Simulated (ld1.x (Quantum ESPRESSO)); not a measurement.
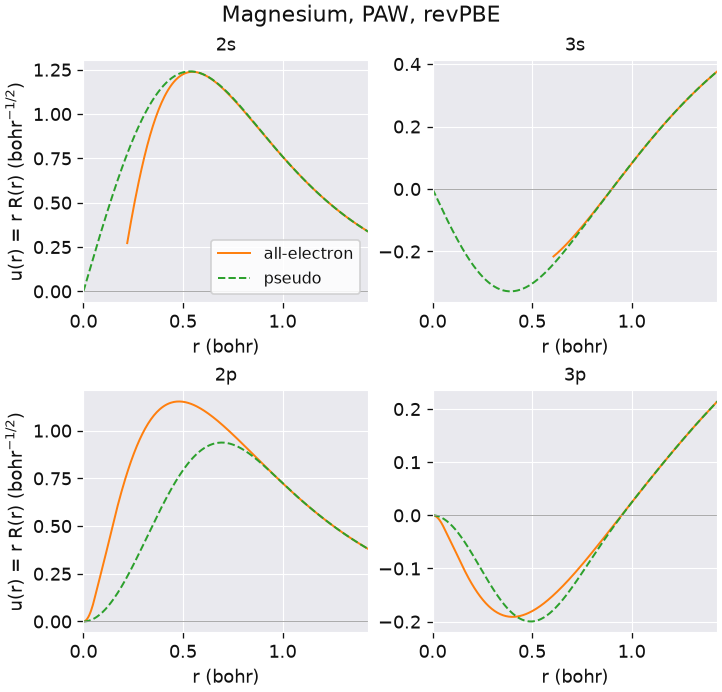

Pseudo-waves (dashed) against the all-electron radial functions (solid). The innermost oscillations of some all-electron curves aren't drawn. Reference configuration 2s2 2p6 3s1.5 3p0.

- Matching radii: 2s at 1.05 bohr; 3s at 1.05 bohr; 2p at 1.10 bohr; 3p at 1.10 bohr. The curves merge smoothly, so the plot gives these only roughly.
- Nodes of the pseudo-waves: 2s has no node; 3s has a node at about 0.9 bohr; 2p has no node; 3p has a node at about 1.0 bohr. A node in 3s and 3p is allowed, since a lower shell of the same l is also in the valence. The potential isn't sound: its overlap operator has a negative eigenvalue, -0.18. The s channel couldn't be tested for ghost states or cutoffs, since the overlap operator isn't positive definite there.

Pseudopotential generation: Mg (part 1 of 2)

Magnesium (Mg, Z = 12), core [He], reference valence 2s2 2p6 3s1.5 3p0 (an ion of charge +0.5), valence charge 10. Computed at this level: PAW potential, revPBE, non-relativistic, made with ld1.x (Quantum ESPRESSO) 7.5.

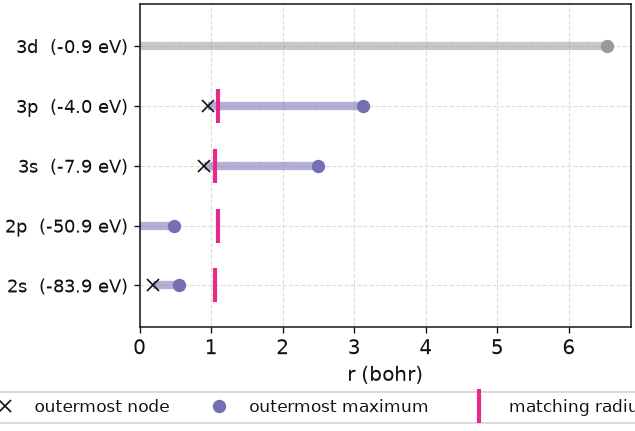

Outer shells of the all-electron reference atom: each bar runs from the outermost node (or the nucleus) to the outermost maximum of u(r); the tick is the radius chosen for the pseudo-wave. Shells without a tick have no pseudo-wave of their own. Levels, nodes and maxima are from ld1.x, non-relativistic.

- Radii against the shells: 2s: 1.05 bohr, outside the maximum; 2p: 1.10 bohr, outside the maximum; 3s: 1.05 bohr, between node and maximum; 3p: 1.10 bohr, between node and maximum.

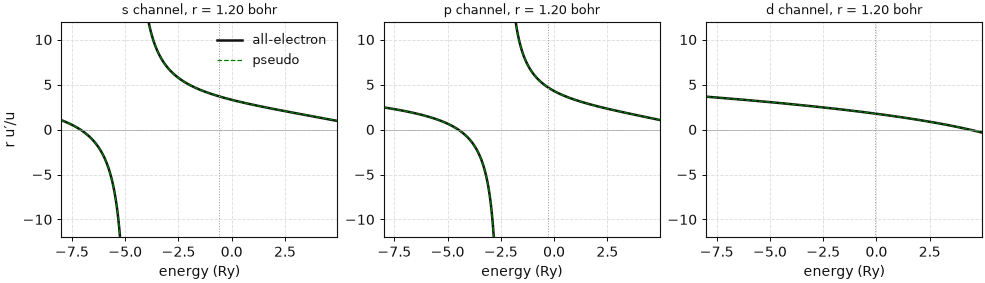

Logarithmic derivatives r u′/u at the test radius against energy, all-electron atom (solid) and pseudo-atom (dashed). Here u = r R(r). The dotted line marks the reference energy of the channel.

- Poles, where the radial function vanishes at the test radius: s: all-electron at -4.7 Ry, pseudo at -4.7 Ry; p: all-electron at -2.4 Ry, pseudo at -2.4 Ry; d: all-electron at no energy in the range, pseudo at no energy in the range.
- Zeros of the logarithmic derivative: s: all-electron -7.1 Ry, pseudo -7.1 Ry; p: all-electron -4.5 Ry, pseudo -4.5 Ry; d: all-electron 4.4 Ry, pseudo 4.4 Ry.

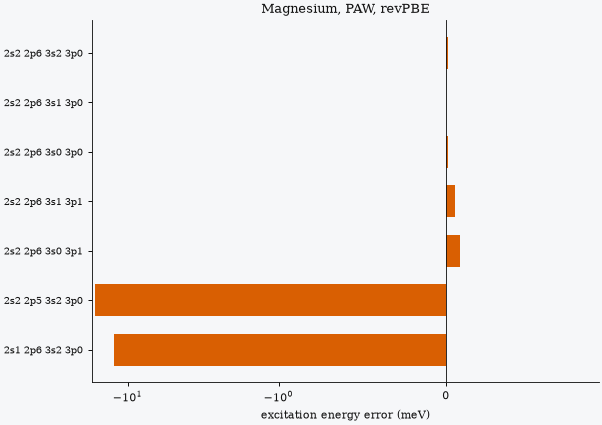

Errors, all-electron minus pseudo, of the energies of valence configurations relative to the unpolarised reference 2s2 2p6 3s1.5 3p0.

- Worst configuration: 2s2 2p5 3s2 3p0 (charge +1): the error is -17 meV on an all-electron energy of +55.44 eV relative to the reference, or 0.03 %.
- Configurations within 10 meV and within 50 meV: 5 and 7 of 7.

These pictures come from the run below.

### Input file
```
 &input
   title='Mg', zed=12., rel=0, dft='REVPBE', iswitch=3,
   config='[Ne] 3s1.5 3p0 3d-2',
   nld=3, rlderiv=1.20, eminld=-8.0, emaxld=5.0, deld=0.04
 /
 &inputp
   pseudotype=3, lpaw=.true., tm=.true., lloc=-1, rcloc=1.00,
   nlcc=.true., new_core_ps=.true.,
   which_augfun='BESSEL', rmatch_augfun=0.80,
   file_pseudopw='Mg.UPF', file_wfcaegen='ae.wfc', file_wfcncgen='nc.wfc', file_beta='beta', file_chi='chi', file_wfcusgen='us.wfc'
 /
5
2S  1  0   2.00   0.00  0.95  1.05  0.0
3S  2  0   1.50   0.00  0.95  1.05  0.0
2P  2  1   6.00   0.00  1.00  1.10  0.0
3P  3  1   0.00   0.00  1.00  1.10  0.0
3D  3  2  -2.00  -0.05  0.80  0.90  0.0
 &test
   configts(1)='2s2 2p6 3s1.5 3p0'
 /
```

### Input of the test run
```
 &input
   title='Mg', zed=12., rel=0, dft='REVPBE', iswitch=2,
   config='[Ne] 3s1.5 3p0 3d-2'
 /
 &test
   file_pseudo='Mg.UPF', nconf=8,
   configts(1)='2s2 2p6 3s1.5 3p0',
   configts(2)='2s2 2p6 3s2 3p0',
   configts(3)='2s2 2p6 3s1 3p0',
   configts(4)='2s2 2p6 3s0 3p0',
   configts(5)='2s2 2p6 3s1 3p1',
   configts(6)='2s2 2p6 3s0 3p1',
   configts(7)='2s2 2p5 3s2 3p0',
   configts(8)='2s1 2p6 3s2 3p0'
 /
```

Launched with:
```bash
ld1.x < Mg.in > Mg.out
```

### Log
```
     Program LD1 v.7.5

     !!!!!!!!!!!!!!!!!!! WARNING !!!!!!!!!!!!!!!!!!!!!!!
     Message from routine ld1_readin:
     US requires at least two energies per channel 3D
     !!!!!!!!!!!!!!!!!!!!!!!!!!!!!!!!!!!!!!!!!!!!!!!!!!!
     --------------------------- All-electron run ----------------------------

     Mg

     atomic number is 12.00
     dft =REVPBE   lsd =0 sic =0 latt =0  beta=0.20 tr2=1.0E-14
     Exchange-correlation= REVPBE
                           (   1   4   4   4   0   0   0)
     mesh =1129 r(mesh) = 100.99726 a.u. xmin = -7.00 dx = 0.01250
     1 Ry =  13.60569312 eV

     n l     nl                  e(Ry)          e(Ha)          e(eV)
     1 0     1S 1( 2.00)       -92.7459       -46.3729     -1261.8718
     2 0     2S 1( 2.00)        -6.1677        -3.0839       -83.9162
     2 1     2P 1( 6.00)        -3.7401        -1.8700       -50.8862
     3 0     3S 1( 1.50)        -0.5780        -0.2890        -7.8634
     3 1     3P 1( 0.00)        -0.2972        -0.1486        -4.0436

     final scf error:  9.8E-15 reached in  29 iterations

     Etot =    -399.842776 Ry,    -199.921388 Ha,   -5440.138109 eV

     Ekin =     399.135014 Ry,     199.567507 Ha,    5430.508520 eV
     Encl =    -954.354389 Ry,    -477.177195 Ha,  -12984.652953 eV
     Eh   =     187.975325 Ry,      93.987663 Ha,    2557.534592 eV
     Exc  =     -32.598726 Ry,     -16.299363 Ha,    -443.528267 eV

     normalization and overlap integrals

     s(1S/1S) =  1.000000  <r> =   0.1309  <r2> =    0.0231  r(max) =   0.0854
     s(2S/2S) =  1.000000  <r> =   0.6979  <r2> =    0.5864  r(max) =   0.5502
     s(2P/2P) =  1.000000  <r> =   0.6885  <r2> =    0.6087  r(max) =   0.4796
     s(3S/3S) =  1.000000  <r> =   2.9759  <r2> =   10.2831  r(max) =   2.4970
     s(3P/3P) =  1.000000  <r> =   3.9254  <r2> =   18.1519  r(max) =   3.1271

     ------------------------ End of All-electron run ------------------------

     --------------------- Generating PAW atomic setup --------------------

      Generating local potential from pseudized AE potential:
      Matching radius rcloc =   1.0000

      Local pseudo, rcloc= 0.990 Estimated cut-off energy=    24.43 Ry

      Computing core charge for nlcc:

       r > 0.19 : true rho core
      Core charge pseudized with two Bessel functions
      Integrated core pseudo-charge :   1.59
      Wfc-us  2S rcutus= 1.041  Estimated cut-off energy=    47.16 Ry
      Wfc-us  3S rcutus= 1.041  Estimated cut-off energy=    92.00 Ry
      Wfc-us  2P rcutus= 1.094  Estimated cut-off energy=    67.80 Ry
      Wfc-us  3P rcutus= 1.094  Estimated cut-off energy=   123.20 Ry
      Wfc-us  3D rcutus= 0.896  Estimated cut-off energy=   127.85 Ry

     Required augmentation: BESSEL   radius:    0.800000
     Suggested rho cutoff for augmentation: 154.91 Ry

     Estimated PAW energy = -141.051235 Ryd

     The PAW screened D coefficients
     0.91289     0.46186     0.00000     0.00000     0.00000
     0.46186     0.09830     0.00000     0.00000     0.00000
     0.00000     0.00000    -3.82225    -0.58848     0.00000
     0.00000     0.00000    -0.58848    -0.17460     0.00000
     0.00000     0.00000     0.00000     0.00000    -0.23391

     The PAW descreened D coefficients (US)
    -0.22802    -0.27356     0.00000     0.00000     0.00000
    -0.27356    -0.19368     0.00000     0.00000     0.00000
     0.00000     0.00000     1.65225    -0.10196     0.00000
     0.00000     0.00000    -0.10196    -0.17714     0.00000
     0.00000     0.00000     0.00000     0.00000    -0.26620

     ------------------- End of pseudopotential generation -------------------

     --------------------------- All-electron run ----------------------------

     Mg

     atomic number is 12.00
     dft = SLA  PW   REVX PBC   lsd =0 sic =0 latt =0  beta=0.20 tr2=1.0E-14
     Exchange-correlation=  SLA  PW   REVX PBC
                           (   1   4   4   4   0   0   0)
     mesh =1129 r(mesh) = 100.99726 a.u. xmin = -7.00 dx = 0.01250
     1 Ry =  13.60569312 eV

     n l     nl                  e(Ry)          e(Ha)          e(eV)
     1 0     1S 1( 2.00)       -92.7459       -46.3729     -1261.8718
     2 0     2S 1( 2.00)        -6.1677        -3.0839       -83.9162
     2 1     2P 1( 6.00)        -3.7401        -1.8700       -50.8862
     3 0     3S 1( 1.50)        -0.5780        -0.2890        -7.8634
     3 1     3P 1( 0.00)        -0.2972        -0.1486        -4.0436

     final scf error:  9.8E-15 reached in  29 iterations

     Etot =    -399.842776 Ry,    -199.921388 Ha,   -5440.138109 eV

     Ekin =     399.135014 Ry,     199.567507 Ha,    5430.508520 eV
     Encl =    -954.354389 Ry,    -477.177195 Ha,  -12984.652953 eV
     Eh   =     187.975325 Ry,      93.987663 Ha,    2557.534592 eV
     Exc  =     -32.598726 Ry,     -16.299363 Ha,    -443.528267 eV

     normalization and overlap integrals

     s(1S/1S) =  1.000000  <r> =   0.1309  <r2> =    0.0231  r(max) =   0.0854
     s(2S/2S) =  1.000000  <r> =   0.6979  <r2> =    0.5864  r(max) =   0.5502
     s(2P/2P) =  1.000000  <r> =   0.6885  <r2> =    0.6087  r(max) =   0.4796
     s(3S/3S) =  1.000000  <r> =   2.9759  <r2> =   10.2831  r(max) =   2.4970
     s(3P/3P) =  1.000000  <r> =   3.9254  <r2> =   18.1519  r(max) =   3.1271

     ------------------------ End of All-electron run ------------------------

     Computing logarithmic derivative in   1.20185
     Computing logarithmic derivative in   1.20185
     Computing the partial wave expansion
     R is outside the sphere for l=    0 j= 0.00
     R is outside the sphere for l=    0 j= 0.00
     R is outside the sphere for l=    1 j= 0.00
     R is outside the sphere for l=    1 j= 0.00
     R is outside the sphere for l=    2 j= 0.00

     ---------------------- Testing the pseudopotential ----------------------

     Mg

     atomic number is 12.00   valence charge is 10.00
     dft = SLA  PW   REVX PBC   lsd =0 sic =0 latt =0  beta=0.20 tr2=1.0E-14
     mesh =1129 r(mesh) = 100.99726 xmin = -7.00 dx = 0.01250

     n l     nl             e AE (Ry)        e PS (Ry)    De AE-PS (Ry)
     1 0     2S   1( 2.00)       -6.16773       -6.16773        0.00000
     2 1     2P   1( 6.00)       -3.74007       -3.74007        0.00000
     2 0     3S   1( 1.50)       -0.57795       -0.57795        0.00000
     3 1     3P   1( 0.00)       -0.29720       -0.29720        0.00000

     eps = 1.3E-15  iter =  1

     Etot =    -399.842776 Ry,    -199.921388 Ha,   -5440.138109 eV
     Etotps =  -141.051235 Ry,     -70.525617 Ha,   -1919.099816 eV

     Ekin =     130.358515 Ry,      65.179257 Ha,    1773.617946 eV
     Encl =    -334.432455 Ry,    -167.216227 Ha,   -4550.185352 eV
     Ehrt =      95.621432 Ry,      47.810716 Ha,    1300.995858 eV
     Ecxc =     -32.598726 Ry,     -16.299363 Ha,    -443.528267 eV
     (Ecc =      -9.138896 Ry,      -4.569448 Ha,    -124.341018 eV)

     ---------------------- End of pseudopotential test ----------------------
```

### Output of the test run (extracts)
```
     ---------------------- Testing the pseudopotential ----------------------

     Mg

     atomic number is 12.00   valence charge is 10.00
     dft =SLA  PW   REVX PBC   lsd =0 sic =0 latt =0  beta=0.20 tr2=1.0E-14
     mesh =1129 r(mesh) = 100.99726 xmin = -7.00 dx = 0.01250

     n l     nl             e AE (Ry)        e PS (Ry)    De AE-PS (Ry)
     1 0     2S   1( 2.00)       -6.16773       -6.16773        0.00000
     2 1     2P   1( 6.00)       -3.74007       -3.74007        0.00000
     2 0     3S   1( 1.50)       -0.57795       -0.57795        0.00000
     3 1     3P   1( 0.00)       -0.29720       -0.29720        0.00000

     eps = 1.5E-15  iter =  1

     Etot =    -399.842776 Ry,    -199.921388 Ha,   -5440.138108 eV
     Etotps =  -141.051235 Ry,     -70.525617 Ha,   -1919.099816 eV

     Ekin =     130.358515 Ry,      65.179257 Ha,    1773.617945 eV
     Encl =    -334.432455 Ry,    -167.216227 Ha,   -4550.185352 eV
     Ehrt =      95.621432 Ry,      47.810716 Ha,    1300.995858 eV
     Ecxc =     -32.598726 Ry,     -16.299363 Ha,    -443.528267 eV
     (Ecc =      -9.138896 Ry,      -4.569448 Ha,    -124.341018 eV)

     ---------------------- End of pseudopotential test ----------------------

     ---------------------- Testing the pseudopotential ----------------------

     Mg

     atomic number is 12.00   valence charge is 10.00
     dft =SLA  PW   REVX PBC   lsd =0 sic =0 latt =0  beta=0.20 tr2=1.0E-14
     mesh =1129 r(mesh) = 100.99726 xmin = -7.00 dx = 0.01250

     n l     nl             e AE (Ry)        e PS (Ry)    De AE-PS (Ry)
     1 0     2S   1( 2.00)       -5.85573       -5.85571       -0.00002
     2 1     2P   1( 6.00)       -3.42821       -3.42818       -0.00003
     2 0     3S   1( 2.00)       -0.34361       -0.34361       -0.00000
     3 1     3P   1( 0.00)       -0.09893       -0.09893       -0.00000

     eps = 7.1E-15  iter =  8

     Etot =    -400.072327 Ry,    -200.036163 Ha,   -5443.261308 eV
     Etotps =  -141.280787 Ry,     -70.640393 Ha,   -1922.223032 eV
     dEtot_ae =      -0.229551 Ry
     dEtot_ps =      -0.229552 Ry,   Delta E=       0.000001 Ry

     Ekin =     130.578832 Ry,      65.289416 Ha,    1776.615514 eV
     Encl =    -337.659626 Ry,    -168.829813 Ha,   -4594.093248 eV
     Ehrt =      98.580501 Ry,      49.290251 Ha,    1341.256049 eV
     Ecxc =     -32.780494 Ry,     -16.390247 Ha,    -446.001346 eV
     (Ecc =      -9.138896 Ry,      -4.569448 Ha,    -124.341018 eV)

     ---------------------- End of pseudopotential test ----------------------

     ---------------------- Testing the pseudopotential ----------------------

     Mg

     atomic number is 12.00   valence charge is 10.00
     dft =SLA  PW   REVX PBC   lsd =0 sic =0 latt =0  beta=0.20 tr2=1.0E-14
     mesh =1129 r(mesh) = 100.99726 xmin = -7.00 dx = 0.01250

     n l     nl             e AE (Ry)        e PS (Ry)    De AE-PS (Ry)
     1 0     2S   1( 2.00)       -6.51947       -6.51950        0.00003
     2 1     2P   1( 6.00)       -4.09157       -4.09160        0.00004
     2 0     3S   1( 1.00)       -0.82876       -0.82876        0.00000
     3 1     3P   1( 0.00)       -0.51593       -0.51593        0.00000

     eps = 9.9E-15  iter =  9

     Etot =    -399.491627 Ry,    -199.745814 Ha,   -5435.360484 eV
     Etotps =  -140.700086 Ry,     -70.350043 Ha,   -1914.322196 eV
     dEtot_ae =       0.351149 Ry
     dEtot_ps =       0.351149 Ry,   Delta E=       0.000000 Ry

     Ekin =     130.012968 Ry,      65.006484 Ha,    1768.916539 eV
     Encl =    -330.745412 Ry,    -165.372706 Ha,   -4500.020583 eV
     Ehrt =      92.438450 Ry,      46.219225 Ha,    1257.689177 eV
     Ecxc =     -32.406091 Ry,     -16.203045 Ha,    -440.907329 eV
     (Ecc =      -9.138896 Ry,      -4.569448 Ha,    -124.341018 eV)

     ---------------------- End of pseudopotential test ----------------------

     ---------------------- Testing the pseudopotential ----------------------

     Mg

     atomic number is 12.00   valence charge is 10.00
     dft =SLA  PW   REVX PBC   lsd =0 sic =0 latt =0  beta=0.20 tr2=1.0E-14
     mesh =1129 r(mesh) = 100.99726 xmin = -7.00 dx = 0.01250

     n l     nl             e AE (Ry)        e PS (Ry)    De AE-PS (Ry)
     1 0     2S   1( 2.00)       -7.32800       -7.32807        0.00007
     2 1     2P   1( 6.00)       -4.89876       -4.89886        0.00010
     2 0     3S   1( 0.00)       -1.35675       -1.35674       -0.00001
     3 1     3P   1( 0.00)       -0.96207       -0.96207        0.00001

     eps = 7.6E-17  iter = 10

     Etot =    -398.394855 Ry,    -199.197427 Ha,   -5420.438133 eV
     Etotps =  -139.603314 Ry,     -69.801657 Ha,   -1899.399851 eV
     dEtot_ae =       1.447921 Ry
     dEtot_ps =       1.447921 Ry,   Delta E=       0.000001 Ry

     Ekin =     128.903924 Ry,      64.451962 Ha,    1753.827226 eV
     Encl =    -322.098916 Ry,    -161.049458 Ha,   -4382.379011 eV
     Ehrt =      85.614903 Ry,      42.807452 Ha,    1164.850099 eV
     Ecxc =     -32.023224 Ry,     -16.011612 Ha,    -435.698165 eV
     (Ecc =      -9.138896 Ry,      -4.569448 Ha,    -124.341018 eV)

     ---------------------- End of pseudopotential test ----------------------

     ---------------------- Testing the pseudopotential ----------------------

     Mg

     atomic number is 12.00   valence charge is 10.00
     dft =SLA  PW   REVX PBC   lsd =0 sic =0 latt =0  beta=0.20 tr2=1.0E-14
     mesh =1129 r(mesh) = 100.99726 xmin = -7.00 dx = 0.01250

     n l     nl             e AE (Ry)        e PS (Ry)    De AE-PS (Ry)
     1 0     2S   1( 2.00)       -6.00745       -6.00744       -0.00001
     2 1     2P   1( 6.00)       -3.57906       -3.57906        0.00001
     2 0     3S   1( 1.00)       -0.41223       -0.41222       -0.00000
     3 1     3P   1( 1.00)       -0.15194       -0.15194        0.00000

     eps = 6.4E-15  iter =  9

     Etot =    -399.819225 Ry,    -199.909613 Ha,   -5439.817684 eV
     Etotps =  -141.027688 Ry,     -70.513844 Ha,   -1918.779448 eV
     dEtot_ae =       0.023551 Ry
     dEtot_ps =       0.023547 Ry,   Delta E=       0.000004 Ry

     Ekin =     130.310983 Ry,      65.155491 Ha,    1772.971245 eV
     Encl =    -335.871344 Ry,    -167.935672 Ha,   -4569.762435 eV
     Ehrt =      97.212341 Ry,      48.606171 Ha,    1322.641281 eV
     Ecxc =     -32.679668 Ry,     -16.339834 Ha,    -444.629540 eV
     (Ecc =      -9.138896 Ry,      -4.569448 Ha,    -124.341018 eV)

     ---------------------- End of pseudopotential test ----------------------
```

(Continued in part 2.) Outcome of the run: generated, but the overlap operator is not positive, so unusable.

Timing: the run behind this took 2.2 s of wall time on one thread (processor not recorded).
